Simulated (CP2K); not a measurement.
# NEXAFS of chlorobenzene from linear-response TDDFT, part 2 of 2

Where do the core excitations of chlorobenzene lie (C K edge), and which settings decide that?

CP2K 2026.2; core excitations of chlorobenzene by linear-response TDDFT with core-valence separation.

So far. Step 2 (Geometry): The optimisation converged. Bond lengths (Å): Cl1–C2 1.747, C2–C3 1.398, C2–C7 1.397, C3–C4 1.397, C4–C5 1.398, C5–C6 1.399, C6–C7 1.397, C–H 1.089 to 1.090.

## 4. GW2X correction, C K edge

Level of this step: core excitations by linear-response TDDFT with core-valence separation, all-electron GAPW, PBEh(45%), GW2X correction of the core level (CP2K).

Changed: GW2X switched on. The orbitals of the earlier run with this functional and basis are copied in, so most of the SCF is skipped.

Input file run.inp:

```
&GLOBAL
  PROJECT mol
  RUN_TYPE ENERGY
  PRINT_LEVEL LOW
  PREFERRED_DIAG_LIBRARY SCALAPACK
&END GLOBAL
&FORCE_EVAL
  &DFT
    BASIS_SET_FILE_NAME EMSL_BASIS_SETS
    POTENTIAL_FILE_NAME POTENTIAL
    AUTO_BASIS RI_XAS MEDIUM
    CHARGE 0
    &MGRID
      CUTOFF 300
      REL_CUTOFF 50
      NGRIDS 5
    &END MGRID
    &QS
      METHOD GAPW
    &END QS
    &POISSON
      PERIODIC NONE
      PSOLVER WAVELET
    &END POISSON
    &SCF
      SCF_GUESS RESTART
      EPS_SCF 1.0E-07
      MAX_SCF 60
    &END SCF
    &XC
      &XC_FUNCTIONAL
        &HYB_GGA_XC_PBEH
          _BETA 0.45
        &END HYB_GGA_XC_PBEH
      &END XC_FUNCTIONAL
      &HF
        FRACTION 0.45
        &MEMORY
          MAX_MEMORY 6000
        &END MEMORY
      &END HF
    &END XC
    &XAS_TDP
      &DONOR_STATES
        DEFINE_EXCITED BY_INDEX
        ATOM_LIST 2 3 4 5
        STATE_TYPES 1s 1s 1s 1s
        N_SEARCH 11
        LOCALIZE
      &END DONOR_STATES
      TAMM_DANCOFF T
      N_EXCITED 30
      GRID C 150 200
      &KERNEL
        RI_REGION 3
        &XC_FUNCTIONAL
          &HYB_GGA_XC_PBEH
            _BETA 0.45
          &END HYB_GGA_XC_PBEH
        &END XC_FUNCTIONAL
        &EXACT_EXCHANGE
          FRACTION 0.45
        &END EXACT_EXCHANGE
      &END KERNEL
      &GW2X
      &END GW2X
    &END XAS_TDP
    &LOCALIZE
    &END LOCALIZE
  &END DFT
  &SUBSYS
    &CELL
      ABC 14 14 14
      PERIODIC NONE
    &END CELL
    &TOPOLOGY
      &CENTER_COORDINATES
      &END CENTER_COORDINATES
    &END TOPOLOGY
    &COORD
      Cl    3.068373    0.222845   -0.001579
      C     1.325907    0.095584   -0.000651
      C     0.554478    1.260918    0.011775
      C    -0.838628    1.152110    0.012306
      C    -1.451445   -0.104684    0.000722
      C    -0.663834   -1.260335   -0.011669
      C     0.730553   -1.168508   -0.012189
      H     1.040531    2.234863    0.021679
      H    -1.446066    2.057153    0.023015
      H    -2.538059   -0.184155    0.001212
      H    -1.134016   -2.243750   -0.021748
      H     1.352205   -2.062041   -0.022872
    &END COORD
    &KIND Cl
      BASIS_SET aug-pc-1
      POTENTIAL ALL
    &END KIND
    &KIND C
      BASIS_SET aug-pc-1
      POTENTIAL ALL
    &END KIND
    &KIND H
      BASIS_SET aug-pc-1
      POTENTIAL ALL
    &END KIND
  &END SUBSYS
&END FORCE_EVAL
```

Started as:

```
$ OMP_NUM_THREADS=4 cp2k.psmp -i run.inp -o run.out
```

Numbers of over 12 decimals in the logs are rounded to 6 here.

What it wrote:

```text
 [... SCF ...]
 Total energy:                                              -691.430422
 [...]
  # Start of calculations for donor state of type 1s for atom   3 of kind C
    The following localized MO(s) have been associated with the donor state(s)
    based on the overlap with the components of a minimal STO basis:
                                             Spin   MO index     overlap(sum)
                                                1          4          0.98711
    The next best overlap for spin 1 is 0.00000 for MO with index    1
    Mulliken population analysis retricted to the associated MO(s) yields:
                                                  Spin  MO index     charge
                                                     1         4      0.986
    - GW2X correction for donor MO with spin  1 and MO index    4:
                             iteration                convergence (eV)
                                     1                       11.378498
                                     2                        2.366391
                                     3                        0.038190
                                     4                        0.000009
      Final GW2X shift for this donor MO (eV):   5.270069
    Calculations done:
    First singlet XAS excitation energy (eV):                286.501666
    Ionization potentials for XPS (GW2X):                    291.558204
  # Start of calculations for donor state of type 1s for atom   4 of kind C
    The following localized MO(s) have been associated with the donor state(s)
    based on the overlap with the components of a minimal STO basis:
                                             Spin   MO index     overlap(sum)
                                                1          6          0.98811
    The next best overlap for spin 1 is 0.00000 for MO with index    1
    Mulliken population analysis retricted to the associated MO(s) yields:
                                                  Spin  MO index     charge
                                                     1         6      0.988
    - GW2X correction for donor MO with spin  1 and MO index    6:
                             iteration                convergence (eV)
[...]
Final GW2X shift for this donor MO (eV):   5.353338
    Calculations done:
    First singlet XAS excitation energy (eV):                286.528713
    Ionization potentials for XPS (GW2X):                    291.623930
  # Computing the RI 3-center Exchange integrals for batch    2(/   2) of 2 atoms of kind: C
  # Start of calculations for donor state of type 1s for atom   2 of kind C
    The following localized MO(s) have been associated with the donor state(s)
    based on the overlap with the components of a minimal STO basis:
                                             Spin   MO index     overlap(sum)
                                                1          2          0.98758
    The next best overlap for spin 1 is 0.00000 for MO with index    1
    Mulliken population analysis retricted to the associated MO(s) yields:
                                                  Spin  MO index     charge
                                                     1         2      0.987
    - GW2X correction for donor MO with spin  1 and MO index    2:
                             iteration                convergence (eV)
[...]
Final GW2X shift for this donor MO (eV):   4.769961
    Calculations done:
    First singlet XAS excitation energy (eV):                287.320656
    Ionization potentials for XPS (GW2X):                    292.477649
  # Start of calculations for donor state of type 1s for atom   5 of kind C
    The following localized MO(s) have been associated with the donor state(s)
    based on the overlap with the components of a minimal STO basis:
                                             Spin   MO index     overlap(sum)
                                                1          7          0.98707
    The next best overlap for spin 1 is 0.00000 for MO with index    1
    Mulliken population analysis retricted to the associated MO(s) yields:
                                                  Spin  MO index     charge
                                                     1         7      0.986
    - GW2X correction for donor MO with spin  1 and MO index    7:
                             iteration                convergence (eV)
[...]
3                        0.037330
                                     4                        0.000008
      Final GW2X shift for this donor MO (eV):   5.373384
    Calculations done:
    First singlet XAS excitation energy (eV):                286.550585
    Ionization potentials for XPS (GW2X):                    291.540495
  !===========================================================================!
  !     End of TDDFPT driven X-rays absorption spectroscopy calculations      !
  !===========================================================================!
 ENERGY| Total FORCE_EVAL ( QS ) energy [hartree]           -689.541287
```

It took 33 s on 4 threads of Arm Neoverse V1, shared host; peak memory 3 GiB.

The closing ENERGY line (-689.541 Ha) differs from the SCF total energy (-691.430 Ha); it is printed after the GW2X step and isn't used here.

Against PBEh(45%) in aug-pc-1, the leading lines move by +4.77 eV (C2, to 287.32), +5.27 eV (C3, to 286.50), +5.35 eV (C4, to 286.53) and +5.37 eV (C5, to 286.55).

| atom | GW2X shift (eV) | core ionisation energy (eV) | leading line (eV) | term value (eV) |
| --- | --- | --- | --- | --- |
| C2 | 4.77 | 292.48 | 287.32 | 5.16 |
| C3 | 5.27 | 291.56 | 286.50 | 5.06 |
| C4 | 5.35 | 291.62 | 286.53 | 5.09 |
| C5 | 5.37 | 291.54 | 286.55 | 4.99 |

## 5. Another functional, C K edge

Changed: functional from PBEh(45%) to PBEh(60%).

Input file run.inp:

```
&GLOBAL
  PROJECT mol
  RUN_TYPE ENERGY
  PRINT_LEVEL LOW
  PREFERRED_DIAG_LIBRARY SCALAPACK
&END GLOBAL
&FORCE_EVAL
  &DFT
    BASIS_SET_FILE_NAME EMSL_BASIS_SETS
    POTENTIAL_FILE_NAME POTENTIAL
    AUTO_BASIS RI_XAS MEDIUM
    CHARGE 0
    &MGRID
      CUTOFF 300
      REL_CUTOFF 50
      NGRIDS 5
    &END MGRID
    &QS
      METHOD GAPW
    &END QS
    &POISSON
      PERIODIC NONE
      PSOLVER WAVELET
    &END POISSON
    &SCF
      SCF_GUESS ATOMIC
      EPS_SCF 1.0E-07
      MAX_SCF 60
    &END SCF
    &XC
      &XC_FUNCTIONAL
        &HYB_GGA_XC_PBEH
          _BETA 0.60
        &END HYB_GGA_XC_PBEH
      &END XC_FUNCTIONAL
      &HF
        FRACTION 0.6
        &MEMORY
          MAX_MEMORY 6000
        &END MEMORY
      &END HF
    &END XC
    &XAS_TDP
      &DONOR_STATES
        DEFINE_EXCITED BY_INDEX
        ATOM_LIST 2 3 4 5
        STATE_TYPES 1s 1s 1s 1s
        N_SEARCH 11
        LOCALIZE
      &END DONOR_STATES
      TAMM_DANCOFF T
      N_EXCITED 30
      GRID C 150 200
      &KERNEL
        RI_REGION 3
        &XC_FUNCTIONAL
          &HYB_GGA_XC_PBEH
            _BETA 0.60
          &END HYB_GGA_XC_PBEH
        &END XC_FUNCTIONAL
        &EXACT_EXCHANGE
          FRACTION 0.6
        &END EXACT_EXCHANGE
      &END KERNEL
    &END XAS_TDP
    &LOCALIZE
    &END LOCALIZE
  &END DFT
  &SUBSYS
    &CELL
      ABC 14 14 14
      PERIODIC NONE
    &END CELL
    &TOPOLOGY
      &CENTER_COORDINATES
      &END CENTER_COORDINATES
    &END TOPOLOGY
    &COORD
      Cl    3.068373    0.222845   -0.001579
      C     1.325907    0.095584   -0.000651
      C     0.554478    1.260918    0.011775
      C    -0.838628    1.152110    0.012306
      C    -1.451445   -0.104684    0.000722
      C    -0.663834   -1.260335   -0.011669
      C     0.730553   -1.168508   -0.012189
      H     1.040531    2.234863    0.021679
      H    -1.446066    2.057153    0.023015
      H    -2.538059   -0.184155    0.001212
      H    -1.134016   -2.243750   -0.021748
      H     1.352205   -2.062041   -0.022872
    &END COORD
    &KIND Cl
      BASIS_SET aug-pc-1
      POTENTIAL ALL
    &END KIND
    &KIND C
      BASIS_SET aug-pc-1
      POTENTIAL ALL
    &END KIND
    &KIND H
      BASIS_SET aug-pc-1
      POTENTIAL ALL
    &END KIND
  &END SUBSYS
&END FORCE_EVAL
```

What it wrote:

```text
 [... SCF ...]
 Total energy:                                              -691.466966
 [...]
  # Start of calculations for donor state of type 1s for atom   3 of kind C
    The following localized MO(s) have been associated with the donor state(s)
    based on the overlap with the components of a minimal STO basis:
                                             Spin   MO index     overlap(sum)
                                                1          4          0.98876
[...]
Mulliken population analysis retricted to the associated MO(s) yields:
                                                  Spin  MO index     charge
                                                     1         7      0.988
    Calculations done:
    First singlet XAS excitation energy (eV):                285.162947
  !===========================================================================!
  !     End of TDDFPT driven X-rays absorption spectroscopy calculations      !
  !===========================================================================!
 ENERGY| Total FORCE_EVAL ( QS ) energy [hartree]           -691.466966
```

It took 79 s on 4 threads; peak memory 2.9 GiB; 3.8 min of CPU time.

Against PBEh(45%) in aug-pc-1, the leading lines move by +3.98 eV (C2, to 286.53), +4.00 eV (C3, to 285.23), +3.96 eV (C4, to 285.14) and +3.98 eV (C5, to 285.16); the strength of C2's goes from 0.0580 to 0.0669.

## 6. GW2X on another functional, C K edge

Changed: functional from PBEh(45%) to PBEh(60%) and GW2X switched on. The orbitals of the earlier run with this functional and basis are copied in, so most of the SCF is skipped.

Input file run.inp:

```
&GLOBAL
  PROJECT mol
  RUN_TYPE ENERGY
  PRINT_LEVEL LOW
  PREFERRED_DIAG_LIBRARY SCALAPACK
&END GLOBAL
&FORCE_EVAL
  &DFT
    BASIS_SET_FILE_NAME EMSL_BASIS_SETS
    POTENTIAL_FILE_NAME POTENTIAL
    AUTO_BASIS RI_XAS MEDIUM
    CHARGE 0
    &MGRID
      CUTOFF 300
      REL_CUTOFF 50
      NGRIDS 5
    &END MGRID
    &QS
      METHOD GAPW
    &END QS
    &POISSON
      PERIODIC NONE
      PSOLVER WAVELET
    &END POISSON
    &SCF
      SCF_GUESS RESTART
      EPS_SCF 1.0E-07
      MAX_SCF 60
    &END SCF
    &XC
      &XC_FUNCTIONAL
        &HYB_GGA_XC_PBEH
          _BETA 0.60
        &END HYB_GGA_XC_PBEH
      &END XC_FUNCTIONAL
      &HF
        FRACTION 0.6
        &MEMORY
          MAX_MEMORY 6000
        &END MEMORY
      &END HF
    &END XC
    &XAS_TDP
      &DONOR_STATES
        DEFINE_EXCITED BY_INDEX
        ATOM_LIST 2 3 4 5
        STATE_TYPES 1s 1s 1s 1s
        N_SEARCH 11
        LOCALIZE
      &END DONOR_STATES
      TAMM_DANCOFF T
      N_EXCITED 30
      GRID C 150 200
      &KERNEL
        RI_REGION 3
        &XC_FUNCTIONAL
          &HYB_GGA_XC_PBEH
            _BETA 0.60
          &END HYB_GGA_XC_PBEH
        &END XC_FUNCTIONAL
        &EXACT_EXCHANGE
          FRACTION 0.6
        &END EXACT_EXCHANGE
      &END KERNEL
      &GW2X
      &END GW2X
    &END XAS_TDP
    &LOCALIZE
    &END LOCALIZE
  &END DFT
  &SUBSYS
    &CELL
      ABC 14 14 14
      PERIODIC NONE
    &END CELL
    &TOPOLOGY
      &CENTER_COORDINATES
      &END CENTER_COORDINATES
    &END TOPOLOGY
    &COORD
      Cl    3.068373    0.222845   -0.001579
      C     1.325907    0.095584   -0.000651
      C     0.554478    1.260918    0.011775
      C    -0.838628    1.152110    0.012306
      C    -1.451445   -0.104684    0.000722
      C    -0.663834   -1.260335   -0.011669
      C     0.730553   -1.168508   -0.012189
      H     1.040531    2.234863    0.021679
      H    -1.446066    2.057153    0.023015
      H    -2.538059   -0.184155    0.001212
      H    -1.134016   -2.243750   -0.021748
      H     1.352205   -2.062041   -0.022872
    &END COORD
    &KIND Cl
      BASIS_SET aug-pc-1
      POTENTIAL ALL
    &END KIND
    &KIND C
      BASIS_SET aug-pc-1
      POTENTIAL ALL
    &END KIND
    &KIND H
      BASIS_SET aug-pc-1
      POTENTIAL ALL
    &END KIND
  &END SUBSYS
&END FORCE_EVAL
```

What it wrote:

```text
 [... SCF ...]
 Total energy:                                              -691.466966
 [...]
  # Start of calculations for donor state of type 1s for atom   3 of kind C
    The following localized MO(s) have been associated with the donor state(s)
    based on the overlap with the components of a minimal STO basis:
                                             Spin   MO index     overlap(sum)
                                                1          4          0.98876
[...]
4                        0.000008
      Final GW2X shift for this donor MO (eV):  -0.026744
    Calculations done:
    First singlet XAS excitation energy (eV):                285.136204
    Ionization potentials for XPS (GW2X):                    291.695162
  !===========================================================================!
  !     End of TDDFPT driven X-rays absorption spectroscopy calculations      !
  !===========================================================================!
 ENERGY| Total FORCE_EVAL ( QS ) energy [hartree]           -689.547454
```

The job ended after 33 s (4 threads; peak memory 3 GiB).

The closing ENERGY line (-689.547 Ha) differs from the SCF total energy (-691.467 Ha); it is printed after the GW2X step and isn't used here.

Against PBEh(45%) in aug-pc-1, the leading lines move by +3.34 eV (C2, to 285.89), +3.87 eV (C3, to 285.10), +3.92 eV (C4, to 285.10) and +3.96 eV (C5, to 285.14).

| atom | GW2X shift (eV) | core ionisation energy (eV) | leading line (eV) | term value (eV) |
| --- | --- | --- | --- | --- |
| C2 | -0.63 | 292.66 | 285.89 | 6.77 |
| C3 | -0.13 | 291.71 | 285.10 | 6.61 |
| C4 | -0.04 | 291.78 | 285.10 | 6.68 |
| C5 | -0.03 | 291.70 | 285.14 | 6.56 |

## 7. Another basis, C K edge

Changed: basis from aug-pc-1 to pc-1.

Input file run.inp:

```
&GLOBAL
  PROJECT mol
  RUN_TYPE ENERGY
  PRINT_LEVEL LOW
  PREFERRED_DIAG_LIBRARY SCALAPACK
&END GLOBAL
&FORCE_EVAL
  &DFT
    BASIS_SET_FILE_NAME EMSL_BASIS_SETS
    POTENTIAL_FILE_NAME POTENTIAL
    AUTO_BASIS RI_XAS MEDIUM
    CHARGE 0
    &MGRID
      CUTOFF 300
      REL_CUTOFF 50
      NGRIDS 5
    &END MGRID
    &QS
      METHOD GAPW
    &END QS
    &POISSON
      PERIODIC NONE
      PSOLVER WAVELET
    &END POISSON
    &SCF
      SCF_GUESS ATOMIC
      EPS_SCF 1.0E-07
      MAX_SCF 60
    &END SCF
    &XC
      &XC_FUNCTIONAL
        &HYB_GGA_XC_PBEH
          _BETA 0.45
        &END HYB_GGA_XC_PBEH
      &END XC_FUNCTIONAL
      &HF
        FRACTION 0.45
        &MEMORY
          MAX_MEMORY 6000
        &END MEMORY
      &END HF
    &END XC
    &XAS_TDP
      &DONOR_STATES
        DEFINE_EXCITED BY_INDEX
        ATOM_LIST 2 3 4 5
        STATE_TYPES 1s 1s 1s 1s
        N_SEARCH 11
        LOCALIZE
      &END DONOR_STATES
      TAMM_DANCOFF T
      N_EXCITED 30
      GRID C 150 200
      &KERNEL
        RI_REGION 3
        &XC_FUNCTIONAL
          &HYB_GGA_XC_PBEH
            _BETA 0.45
          &END HYB_GGA_XC_PBEH
        &END XC_FUNCTIONAL
        &EXACT_EXCHANGE
          FRACTION 0.45
        &END EXACT_EXCHANGE
      &END KERNEL
    &END XAS_TDP
    &LOCALIZE
    &END LOCALIZE
  &END DFT
  &SUBSYS
    &CELL
      ABC 14 14 14
      PERIODIC NONE
    &END CELL
    &TOPOLOGY
      &CENTER_COORDINATES
      &END CENTER_COORDINATES
    &END TOPOLOGY
    &COORD
      Cl    3.068373    0.222845   -0.001579
      C     1.325907    0.095584   -0.000651
      C     0.554478    1.260918    0.011775
      C    -0.838628    1.152110    0.012306
      C    -1.451445   -0.104684    0.000722
      C    -0.663834   -1.260335   -0.011669
      C     0.730553   -1.168508   -0.012189
      H     1.040531    2.234863    0.021679
      H    -1.446066    2.057153    0.023015
      H    -2.538059   -0.184155    0.001212
      H    -1.134016   -2.243750   -0.021748
      H     1.352205   -2.062041   -0.022872
    &END COORD
    &KIND Cl
      BASIS_SET pc-1
      POTENTIAL ALL
    &END KIND
    &KIND C
      BASIS_SET pc-1
      POTENTIAL ALL
    &END KIND
    &KIND H
      BASIS_SET pc-1
      POTENTIAL ALL
    &END KIND
  &END SUBSYS
&END FORCE_EVAL
```

What it wrote:

```text
 [... SCF ...]
 Total energy:                                              -691.415763
 [...]
  # Start of calculations for donor state of type 1s for atom   3 of kind C
    The following localized MO(s) have been associated with the donor state(s)
    based on the overlap with the components of a minimal STO basis:
                                             Spin   MO index     overlap(sum)
                                                1          4          0.99678
[...]
Mulliken population analysis retricted to the associated MO(s) yields:
                                                  Spin  MO index     charge
                                                     1         7      0.997
    Calculations done:
    First singlet XAS excitation energy (eV):                281.093415
  !===========================================================================!
  !     End of TDDFPT driven X-rays absorption spectroscopy calculations      !
  !===========================================================================!
 ENERGY| Total FORCE_EVAL ( QS ) energy [hartree]           -691.415763
```

It took 47 s on 4 threads; peak memory 1.8 GiB.

Against PBEh(45%) in aug-pc-1, the leading lines move by -0.12 eV (C2, to 282.43), -0.07 eV (C3, to 281.16), -0.09 eV (C4, to 281.09) and -0.09 eV (C5, to 281.09). The next line of C2 over the strength cut lies 1.35 eV higher, against 1.28.

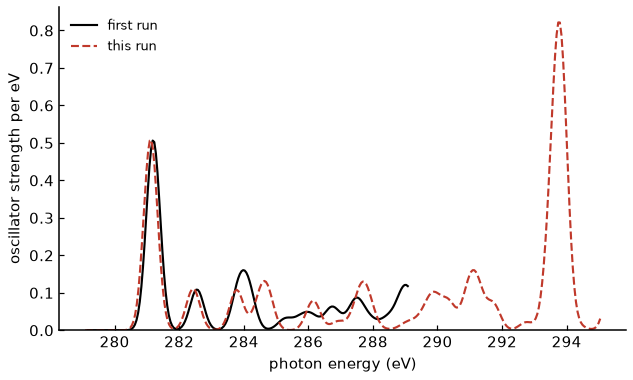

This run beside the first.

## 8. The C K edge level by level

| level | exact exchange (%) | C2 (eV) | C3 (eV) | C4 (eV) | C5 (eV) |
| --- | --- | --- | --- | --- | --- |
| PBEh(45%) | 45 | 282.55 | 281.23 | 281.18 | 281.18 |
| PBEh(60%) | 60 | 286.53 | 285.23 | 285.14 | 285.16 |
| PBEh(45%) + GW2X | 45 | 287.32 | 286.50 | 286.53 | 286.55 |
| PBEh(60%) + GW2X | 60 | 285.89 | 285.10 | 285.10 | 285.14 |

Leading lines.

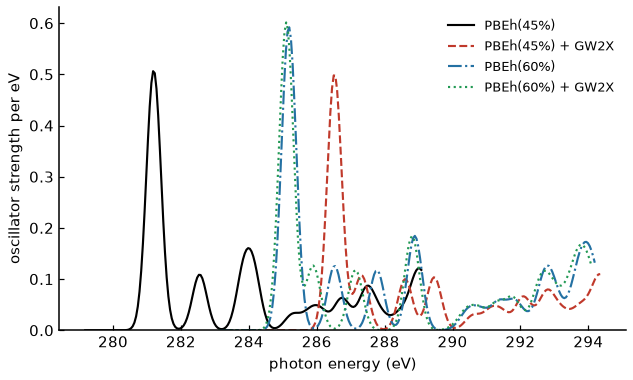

The spectrum at each level.

## 9. Outcome

```
C 1s ionisation energy, PBEh(45%) + GW2X  : C2 292.48, C3 291.56, C4 291.62 and C5 291.54 eV
C K edge, leading lines, PBEh(45%) + GW2X : C2 287.32 eV, C3 286.50 eV, C4 286.53 eV and C5 286.55 eV
```

With GW2X the ionisation energy of C2 follows the functional less (292.48 and 292.66 eV) than the term value does (5.16 and 6.77 eV). At the C K edge the leading line of C2 moves from 282.6 eV (PBEh(45%)) to 286.5 eV (PBEh(60%)); with GW2X it lies at 287.3 eV (PBEh(45%)) and 285.9 eV (PBEh(60%)). At PBEh(45%) + GW2X the leading lines run from C3 (bonded to 2 C and H) to C2 (bonded to 2 C and Cl) over 0.82 eV. Lines are vertical, at one geometry, with no vibrational structure. GW2X ionisation energies and lines can be off by 1 to 2 eV either way, and a good line position may hide errors that cancel. These values hold no scalar relativity, about 0.1 eV for C 1s. Rydberg lines, and the discretised continuum above threshold, depend on the basis and the box.

[Banner, clock and machine lines of the logs are left out without a mark of their own.]

[Logs are printed without paths, hosts, clocks, repeated set-up lines and the standing remarks that a program may print on its own settings, such as how far it seeks lower states.]

[Hosts, paths, dates, database ids (printed as entryN), source tags and the programs' standing remarks are cut or masked in the printed files.]
